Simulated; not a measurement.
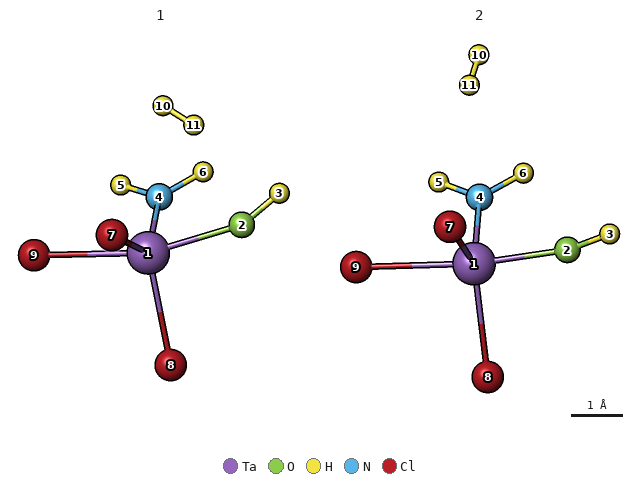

Two geometries of TaNH5OCl3, drawn at one scale. One is the start of a relaxation, the other its converged end. A ball-and-stick model, seen from a free direction.

The calculation used an electronic-structure code, RKS PBE-D4/def2-SVP. Settings: no spin polarisation; force threshold 0.03 eV/Å; at most 50 steps.

**Which of the two is the end point?**

Structure 2 is the relaxed one. The run was meant to prepare an end point of a later path (reaction) calculation, from a guessed geometry; whether the relaxed structure still is that end point isn't judged here. H11 moves most after the best rigid fit: 1.20 Å. Largest moves by element: H 1.20 Å, O 0.56 Å, Cl 0.44 Å, Ta 0.28 Å, N 0.05 Å. Among the contacts that change: Ta1–H10 3.008 → 4.197 Å, Ta1–H11 2.797 → 3.734 Å, Ta1–O2 1.968 → 1.888 Å, H10–H11 0.722 → 0.770 Å. Bond angles that change, for instance: N4–Ta1–Cl7 136.5° → 119.8°, Cl7–Ta1–Cl8 112.9° → 124.0°, Ta1–O2–H3 151.2° → 161.9°. After 30 accepted moves (34 points after the start) the energy has fallen by 8.33 kcal/mol. The largest force component goes from 1.8 to 0.029 eV/Å. The line search rejected the trial steps at points 9, 12, 31, 33 of the run, counted from 0. The forces were under the threshold at step 11 (counted from 0), but the run went on from there.

Limits of the set-up: the start holds two separate molecules, 2.2 Å apart at their closest, whose relative position is a soft coordinate.

Time and hardware: the PBE-D4/def2-SVP relaxation behind this (11 atoms in its input) took 76 s on 4 threads of Arm Neoverse V2, with a peak memory of 0.22 GiB. Command: `dft run input.yaml --threads 4 --pin off --max-ram 5120MiB --backend cpu --events-out ev --progress --plain --runs-dir out`. The host was shared, so the time is rough. The program was a development build.
